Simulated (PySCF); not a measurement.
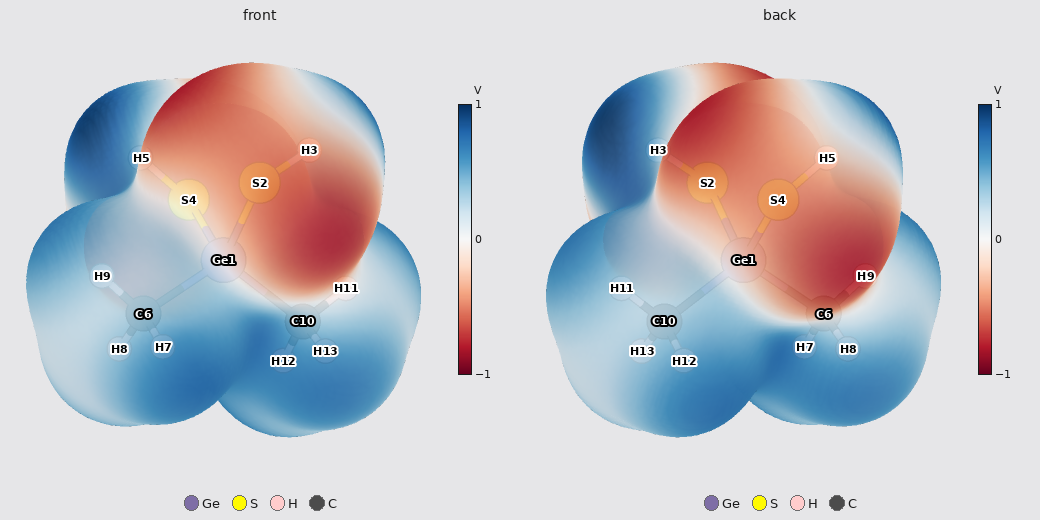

Figure. C2H8GeS2 (Ge(SH)2Me2). The electrostatic potential painted on the density surface at 0.001 e/bohr³, seen from the front and from behind; the colour scale runs from red (negative) to blue (positive).

Geometry: PBE0-D3(BJ)/def2-SVP.

The calculation used PySCF, PBE0/def2-SVPD, SCF density, gas phase.

Input file:

```
{"job": {"kind": "uv", "xc": "PBE0", "basis": "def2-SVPD", "ip": false, "nstates": 15}, "charge": 0, "multiplicity": 1}
Ge     0.203111    -0.002646     0.150587
S      0.183221     0.072233     2.385825
H      0.904821    -1.060823     2.526893
S      2.307821    -0.104855    -0.599975
H      2.708897     1.003059     0.058877
C     -0.677709     1.631910    -0.427536
H     -1.736156     1.617135    -0.128622
H     -0.611481     1.712276    -1.522072
H     -0.191528     2.508189     0.023448
C     -0.641930    -1.621960    -0.516089
H     -0.086594    -2.506009    -0.172136
H     -0.658424    -1.617235    -1.616005
H     -1.673408    -1.683374    -0.141015
```

Run with:

```sh
OMP_NUM_THREADS=1 python probes_run.py task.json out
```

Question: Which sites attract a positive test charge, and which a negative one?

Answer: A positive charge is drawn to the negative regions and a negative charge to the positive ones. The most negative region (about −0.8 V, or −18 kcal/mol for a unit charge) lies over S2 and S4, the most positive (about +1.0 V, or +23 kcal/mol for a unit charge) over H3 and H5.

Timing: the TDDFT PBE0/def2-SVPD run behind this (13 atoms in its input) needed 1.7 min of wall time on one thread of Intel Xeon at 2.5 GHz, with a peak memory of 0.91 GiB. The host was shared with other jobs, which can slow a run.
